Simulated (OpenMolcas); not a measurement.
# A workflow on GaNH3 (SMILES [NH2][GaH]), part 2 of 4

OpenMolcas 26.06. Earlier steps stand in the parts before.

## (4) An energy scan at CASPT2(3,3)/ANO-RCC-VDZP (DKH2, ipea shift 0.25 Eh, pt2 variant SS) (run 3)

step3.input reads:

```
>>> EXPORT MOLCAS_PRINT=2
>>> COPY $CurrDir/step2.RasOrb $Project.RasOrb
>>> ForEach K in (1, 2, 3, 4, 5, 6, 7, 8, 9)

&gateway
  coord
  $CurrDir/point$K.xyz
  basis
  ANO-RCC-VDZP
  group
  NoSym

&seward

&rasscf
  fileorb
  $Project.RasOrb
  spin
  2
  nactel
  3 0 0
  inactive
  19
  ras2
  3
  orblisting
  Nothing
  orbappear
  Compact

&caspt2
  imaginary
  0.2
  frozen
  10
>>> EndDo
```

On the command line:

```sh
$ export MOLCAS_MEM=1860
$ pymolcas step3.input > step3.log
```

Output:

```text
--- Start Module: gateway ---

                                              &GATEWAY

                       available to each process: 1.9 GB of memory, 1 thread

++    Symmetry information:
      ---------------------

                    Character Table for C1

                             E
                    a        1  x, y, xy, Rz, z, xz, Ry, yz, Rx, I
--

++    Basis set information:
      ----------------------

      Basis set label: N.ANO-RCC...3S2P1D.

      Electronic valence basis set:
      ------------------
      Associated Effective Charge   7.000000 au
      Associated Actual Charge      7.000000 au
      Nuclear Model: Point charge

      Shell  nPrim  nBasis  Cartesian Spherical Contaminant
         s      14       3        X
         p       9       2        X
         d       4       1                 X

      Basis set label: GA.ANO-RCC...5S4P2D.

      Electronic valence basis set:
      ------------------
      Associated Effective Charge  31.000000 au
      Associated Actual Charge     31.000000 au
      Nuclear Model: Point charge

      Shell  nPrim  nBasis  Cartesian Spherical Contaminant
         s      20       5        X
         p      17       4        X
         d      11       2                 X

      Basis set label: H.ANO-RCC...2S1P.

      Electronic valence basis set:
      ------------------
      Associated Effective Charge   1.000000 au
      Associated Actual Charge      1.000000 au
      Nuclear Model: Point charge

      Shell  nPrim  nBasis  Cartesian Spherical Contaminant
         s       8       2        X
         p       4       1        X
--

++    Molecular structure info:
      -------------------------

                    ************************************************
                    **** Cartesian Coordinates / bohr, angstrom ****
                    ************************************************

     Center  Label                x              y              z                     x              y              z
        1      N1              -0.458400      -1.044522      -0.037526             -0.242575      -0.552737      -0.019858
        2      GA2              1.483104       1.727518       0.628224              0.784825       0.914163       0.332442
        3      H3              -1.847160      -1.077214      -1.341059             -0.977475      -0.570037      -0.709658
        4      H4              -0.275664      -2.717496       0.845543             -0.145875      -1.438037       0.447442
        5      H5               0.960359       3.964456      -0.812771              0.508200       2.097900      -0.430100

                    ***************************************
                    *    InterNuclear Distances / bohr    *
                    ***************************************

               1 N1            2 GA2           3 H3            4 H4            5 H5
    1 N1       0.000000
    2 GA2      3.449183        0.000000
    3 H3       1.904973        4.778625        0.000000
    4 H4       1.900539        4.785252        3.152991        0.000000
    5 H5       5.263435        2.711757        5.794798        6.994730        0.000000

                    *******************************************
                    *    InterNuclear Distances / angstrom    *
                    *******************************************

               1 N1            2 GA2           3 H3            4 H4            5 H5
    1 N1       0.000000
    2 GA2      1.825229        0.000000
    3 H3       1.008068        2.528739        0.000000
    4 H4       1.005722        2.532246        1.668491        0.000000
    5 H5       2.785290        1.435000        3.066475        3.701452        0.000000

                    **************************************
                    *    Valence Bond Angles / degree    *
                    **************************************
                          Atom centers                 Phi
                      3 H3       1 N1       4 H4       111.90
--

            Nuclear Potential Energy             96.63098752 au

--- Stop Module: gateway /rc=_RC_ALL_IS_WELL_ ---

--- Start Module: seward ---

                                              &SEWARD

                       available to each process: 1.9 GB of memory, 1 thread

               SEWARD will generate:
                  Multipole Moment integrals up to order  2
                  Kinetic Energy integrals
                  Nuclear Attraction integrals (point charge)
                  One-Electron Hamiltonian integrals
                  Velocity integrals
                  Relativistic Douglas-Kroll-Hess integrals:
                    - Parametrization         : EXP
                    - DKH order of Hamiltonian: 2
                    - DKH order of Properties : 0
                         - multipole moment operators
                         - electric potential operators
                         - contact operators
                  Orbital angular momentum around (  1.1010   1.2171   0.4823 )
                  Velocity quadrupole around (  1.1010   1.2171   0.4823 )
                  Atomic mean-field integrals
                  Two-Electron Repulsion integrals

                   Integrals are discarded if absolute value <: 1.00E-14
                   Integral cutoff threshold is set to       <: 1.00E-16

            Nuclear Potential Energy             96.63098752 au

      Basis set specifications :
      Symmetry species         a
      Basis functions           56

--- Stop Module: seward /rc=_RC_ALL_IS_WELL_ ---
--- Module seward spent 7 seconds ---

--- Start Module: rasscf ---

[... 98 lines left out ...]
      Convergence after 11 iterations
[... 12 lines left out ...]
      conf/sym  111     Coeff  Weight
[... 14 lines left out ...]
      RASSCF energy for state  1                  -1998.37490291
[... 42 lines left out ...]
      Dipole Moment (debye):
[... 127 lines left out ...]
      Imaginary shift                            0.20
[... 49 lines left out ...]
      Total energy:           -1998.8142969947
[... 264 lines left out ...]
                                         RASSCF iterations: Energy and convergence statistics
[... 22 lines left out ...]
      energy=   -1998.382679
[... 12 lines left out ...]
++    Final optimization conditions:
[... 17 lines left out ...]
      Von Neumann Entropy (Root   1) =  0.59304
[... 114 lines left out ...]
 ###    WARNING: User changed nr of frozen orbitals.                         ###
[... 87 lines left out ...]
      Reference energy:       -1998.3826785560
[... 199 lines left out ...]
      Nuclear repulsion energy =   94.41610587
[... 89 lines left out ...]
      printout of CI-coefficients larger than  0.05 for root  1
[... 11 lines left out ...]
      *                                                    Final results                                                     *
[... 19 lines left out ...]
::    RASSCF root number  1 Total energy:  -1998.37869204
[... 104 lines left out ...]
      Spin density orbitals for root   1 are written to the SPDORB.1 file
[... 97 lines left out ...]
  FINAL CASPT2 RESULT:
[... 31 lines left out ...]
::    CASPT2 Root  1     Total energy:  -1998.81308041
[... 257 lines left out ...]
      Note: transformation to natural orbitals
[... 12 lines left out ...]
      Natural orbitals and occupation numbers for root  1
[... 20 lines left out ...]
      Final state energy(ies):
[... 106 lines left out ...]
      Natural orbitals for root   1 are written to the RASORB.1 file
[... 72 lines left out ...]
 Compute H0 matrices for state    1
[... 33 lines left out ...]
      Reference weight:           0.90177
[... 272 lines left out ...]
      Convergence after 10 iterations
[... 12 lines left out ...]
      conf/sym  111     Coeff  Weight
[... 17 lines left out ...]
      RASSCF energy for state  1                  -1998.34419209
[... 42 lines left out ...]
      Dipole Moment (debye):
[... 129 lines left out ...]
      Imaginary shift                            0.20
[... 48 lines left out ...]
      Total energy:           -1998.7751720419
[... 263 lines left out ...]
                                         RASSCF iterations: Energy and convergence statistics
[... 22 lines left out ...]
      energy=   -1998.332684
[... 13 lines left out ...]
++    Final optimization conditions:
[... 17 lines left out ...]
      Von Neumann Entropy (Root   1) =  0.71350
[... 115 lines left out ...]
 ###    WARNING: User changed nr of frozen orbitals.                         ###
[... 87 lines left out ...]
      Reference energy:       -1998.3326837981
[... 199 lines left out ...]
      Nuclear repulsion energy =   89.77703639
[... 89 lines left out ...]
      printout of CI-coefficients larger than  0.05 for root  1
[... 9 lines left out ...]
      *                                                    Final results                                                     *
[... 19 lines left out ...]
::    RASSCF root number  1 Total energy:  -1998.33298203
[... 106 lines left out ...]
      Spin density orbitals for root   1 are written to the SPDORB.1 file
[... 97 lines left out ...]
  FINAL CASPT2 RESULT:
[... 30 lines left out ...]
::    CASPT2 Root  1     Total energy:  -1998.76044423
[... 257 lines left out ...]
      Note: transformation to natural orbitals
[... 8 lines left out ...]
      Natural orbitals and occupation numbers for root  1
[... 20 lines left out ...]
      Final state energy(ies):
[... 108 lines left out ...]
      Natural orbitals for root   1 are written to the RASORB.1 file
[... 72 lines left out ...]
 Compute H0 matrices for state    1
[... 33 lines left out ...]
      Reference weight:           0.90251
[... 274 lines left out ...]
      Convergence after  7 iterations
[... 12 lines left out ...]
      conf/sym  111     Coeff  Weight
[... 14 lines left out ...]
      RASSCF energy for state  1                  -1998.33434403
[... 42 lines left out ...]
      Dipole Moment (debye):
[... 58 lines left out ...]
      NBO located      0.999 non-bonded electrons on atom GA2
      NBO located      0.999 non-bonded electrons on atom GA2
      NBO located      0.999 non-bonded electrons on atom GA2
      NBO located      1.000 non-bonded electrons on atom GA2
      NBO located      1.000 non-bonded electrons on atom GA2
      NBO located      1.000 non-bonded electrons on atom GA2
      NBO located      1.000 non-bonded electrons on atom GA2
      NBO located      1.000 non-bonded electrons on atom GA2
      NBO located      1.000 non-bonded electrons on atom GA2
      NBO located      1.000 non-bonded electrons on atom GA2
      NBO located      1.000 non-bonded electrons on atom GA2
      The remaining    4.820 electrons are to be considered as diffuse
--

--

      Average orbitals are written to the RASORB file
      Natural orbitals for root   1 are written to the RASORB.1 file
      Spin density orbitals for root   1 are written to the SPDORB.1 file

--- Stop Module: rasscf /rc=_RC_ALL_IS_WELL_ ---
--- Module rasscf spent 2 seconds ---

--- Start Module: caspt2 ---

                                              &CASPT2

                       available to each process: 1.9 GB of memory, 1 thread

 ###############################################################################
 ###    WARNING: User changed nr of frozen orbitals.                         ###
 ###############################################################################

++    Wave function specifications:
      -----------------------------

      Number of closed shell electrons          18
      Number of electrons in active shells       3
      Max number of holes in RAS1 space          0
      Max number of electrons in RAS3 space      0
      Number of inactive orbitals                9
      Number of active orbitals                  3
      Number of secondary orbitals              34
      Spin quantum number                      0.5
      State symmetry                             1
      Number of CSFs                             8
      Number of CASSCF root(s) available         1
      CASPT2 state passed to geometry opt.       1
      A file JOBMIX will be created
      This is a CASSCF or RASSCF reference function
--

++    Orbital specifications:
      -----------------------

      Symmetry species                           1
                                                 a
      Frozen orbitals                           10
      Inactive orbitals                          9
      Active orbitals                            3
      Secondary orbitals                        34
      Deleted orbitals                           0
      Number of basis functions                 56
--

++    CASPT2 specifications:
      ----------------------

      Type of calculation                        SS-CASPT2
      Fock operator                              state-specific
      IPEA shift                                 0.25
      Real shift                                 0.00
      Imaginary shift                            0.20
      The input orbitals will be transformed to quasi-canonical
--

--------------------------------------------------------------------------------
 Estimated memory requirements:
  POLY3 :                   250248
  RHS:                      286368
  SIGMA :                   314260
  PRPCTL:                        0
 Available workspace:    232488966

++ CASPT2 computation for group   1

********************************************************************************
 Multi-State initialization phase begins for group   1
--------------------------------------------------------------------------------
********************************************************************************
 Compute H0 matrices for state    1
--------------------------------------------------------------------------------
--------------------------------------------------------------------------------
 H0 matrices have been computed.

********************************************************************************
  CASPT2 EQUATION SOLUTION
--------------------------------------------------------------------------------

  Total nr of CASPT2 parameters:
   Before reduction:       98745
   After  reduction:       95439

 Variance of |WF0>:       2.1841398035

 The contributions to the second order correlation energy in atomic units.
-----------------------------------------------------------------------------------------------------------------------------
  IT.      VJTU        VJTI        ATVX        AIVX        VJAI        BVAT        BJAT        BJAI        TOTAL       RNORM
-----------------------------------------------------------------------------------------------------------------------------
   1    -0.000000   -0.000118   -0.000017   -0.002703   -0.003759   -0.007903   -0.015809   -0.393676   -0.423985    0.004377
   2    -0.000000   -0.000125   -0.000017   -0.002748   -0.003793   -0.008028   -0.015867   -0.393896   -0.424473    0.000777
   3    -0.000000   -0.000125   -0.000017   -0.002749   -0.003796   -0.008035   -0.015864   -0.393906   -0.424493    0.000171
   4    -0.000000   -0.000125   -0.000017   -0.002749   -0.003795   -0.008033   -0.015862   -0.393898   -0.424480    0.000035
   5    -0.000000   -0.000125   -0.000017   -0.002749   -0.003795   -0.008033   -0.015862   -0.393897   -0.424479    0.000006
-----------------------------------------------------------------------------------------------------------------------------

  FINAL CASPT2 RESULT:

      Reference energy:       -1998.3343440251
      E2 (Non-variational):      -0.4244795408
      Shift correction:          -0.0015219102
      E2 (Variational):          -0.4260014510
      Total energy:           -1998.7603454761
      Residual norm:              0.0000007961
      Reference weight:           0.90264

      Contributions to the CASPT2 correlation energy
      Active & Virtual Only:         -0.0080502370
      One Inactive Excited:          -0.0186111836
      Two Inactive Excited:          -0.3978181202

++ Denominators, etc.
--------------------------------------------------------------------------------------------------------------
 Report on small energy denominators, large coefficients, and large energy contributions.
CASE  SYMM ACTIVE-MIX  NON-ACTIVE INDICES          DENOMINATOR     RHS VALUE       COEFFICIENT     CONTRIBUTION
VJTU     1  Mu1.0001  In1.019                       0.26276553      0.00000000      0.00000004      0.00000000
BVATP    1  Mu1.0002  Se1.023 Se1.023               0.98775532      0.04841638     -0.04851636     -0.00234899
BVATP    1  Mu1.0002  Se1.026 Se1.026               1.29058189      0.03187645     -0.02587146     -0.00082469
[... 13 lines of this table left out ...]
BJAIM    1  Se1.023 In1.018 Se1.025 In1.019         1.25070844     -0.04025714      0.03267457     -0.00131538
--

   (Skipping property calculation,
    use PROP keyword to activate)
--

  Total CASPT2 energies:
::    CASPT2 Root  1     Total energy:  -1998.76034548

  A NEW JOBIPH FILE NAMED 'JOBMIX' IS PREPARED.
********************************************************************************
--- Stop Module: caspt2 /rc=_RC_ALL_IS_WELL_ ---

>>> END FOREACH

.##################.
.# Happy landing! #.
.##################.

    Timing: Wall=97.96 User=82.40 System=13.67
```

It took 99 s on 1 thread of AMD EPYC 7R43 (Zen 3), shared host; peak memory 0.41 GiB.

The scan, from its lowest point:

```
H5–Ga2 (Å)  energy (kJ/mol)
     1.435             13.0
     1.594              0.0
     1.754             16.2
     1.993             60.1
     2.311            115.7
     2.710            148.9
     3.188            154.3
     3.826            154.1
     4.782            154.6
```

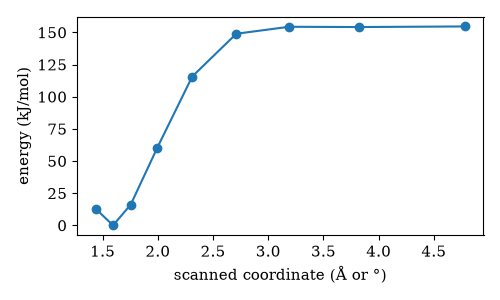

Energy along the scan.

[end of part 2 of 4]
